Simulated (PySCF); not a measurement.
C₂H₄ClGa (SMILES C=[CH][GaH][Cl])

Input

```
{"job": {"xc": "PBE0", "basis": "pcSseg-1", "kind": "nmr", "pop": true}, "charge": 0, "multiplicity": 1}
C     -1.470796     0.111181    -0.232279
C     -0.288345    -0.497451    -0.398489
Ga     1.341690     0.292520     0.287219
Cl     3.155959    -0.828513    -0.044474
H     -2.408907    -0.316091    -0.607732
H     -1.564116     1.071629     0.289177
H     -0.255805    -1.457247    -0.928246
H      1.502198     1.641612     1.053053
```

Run with:

```sh
OMP_NUM_THREADS=1 python ens_run.py task.json out
```

Geometry: PBE0-D3(BJ)/def2-SVP.

Theory: PBE0/pcSseg-1, SCF density, gas phase, non-relativistic in PySCF 2.14.0.

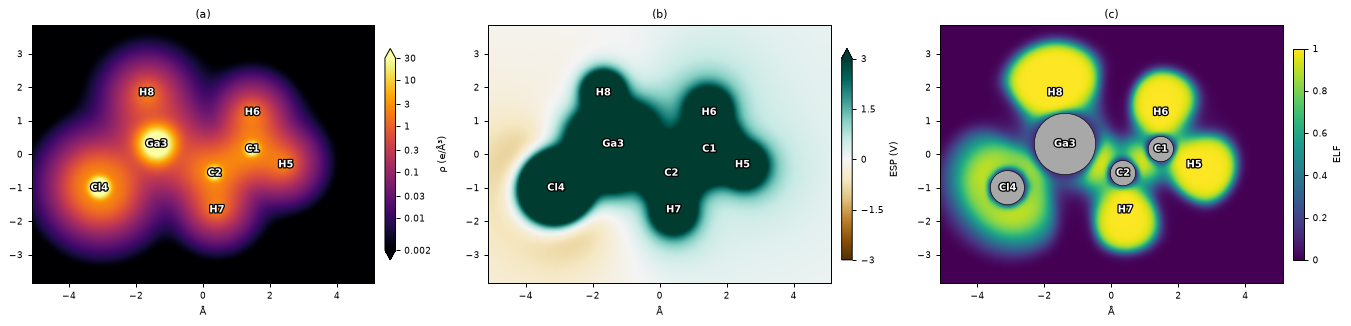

Figure 1. (a) total electron density; (b) molecular electrostatic potential; (c) electron localisation function on the molecular plane. Grey discs cover the atomic cores in the ELF map.

Q: Interpret the plot.

A:
- The plane passes through C, Ga, Cl and H nuclei.
- C–C (1.34 Å): ρ is about 2.2 e/Å³ halfway; the ELF peaks at about 0.95 between the atoms (a multiple bond).
- C–Ga (1.94 Å): the density is about 0.84 e/Å³ at the midpoint; the ELF peaks at about 0.95 in the valence shell of C, 0.7 Å from its nucleus, and is about 0.55 at the midpoint.
- Ga–Cl (2.16 Å): ρ at the midpoint is about 0.71 e/Å³; the ELF peaks at about 0.85 in the valence shell of Cl, 0.8 Å from its nucleus, and is about 0.60 at the midpoint.
- C–H (1.10 Å): the density is about 2 e/Å³ at the midpoint; the ELF climbs to about 1 towards the hydrogen, as it does in any bond to H (an ordinary covalent bond to hydrogen).
- Ga–H (1.56 Å): the density is about 1 e/Å³ at the midpoint; the ELF climbs to about 1 towards the hydrogen.
- The ELF also peaks beside Cl4, away from the bonds: lone-pair regions.
- Outside the dense part of the molecule the potential is most negative (−0.9 V) near Cl4.

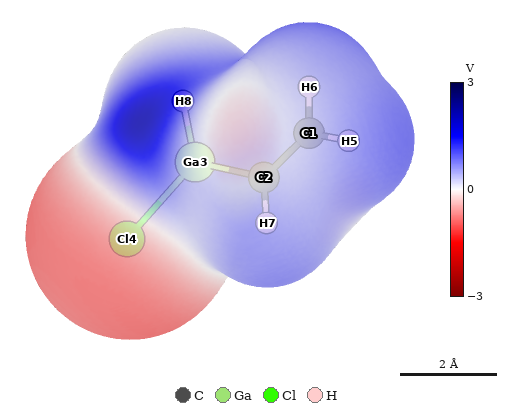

Figure 2. The electrostatic potential painted on the density surface at 0.001 e/bohr³, seen at a tilt; red is negative and blue positive.

Q: Where is the surface potential most negative and most positive?

A: The most negative region (about −0.8 V) lies over Cl4, the most positive (about +2.0 V) over Ga3.

Q: What dipole moment does the calculation give?

A: Its dipole moment is 2.94 D.

Timing: the PBE0/pcSseg-1 NMR shielding run behind this (8 atoms in its input) needed 12 s on one thread of Arm Neoverse V1, with a peak memory of 0.62 GiB. The host was shared with other jobs.
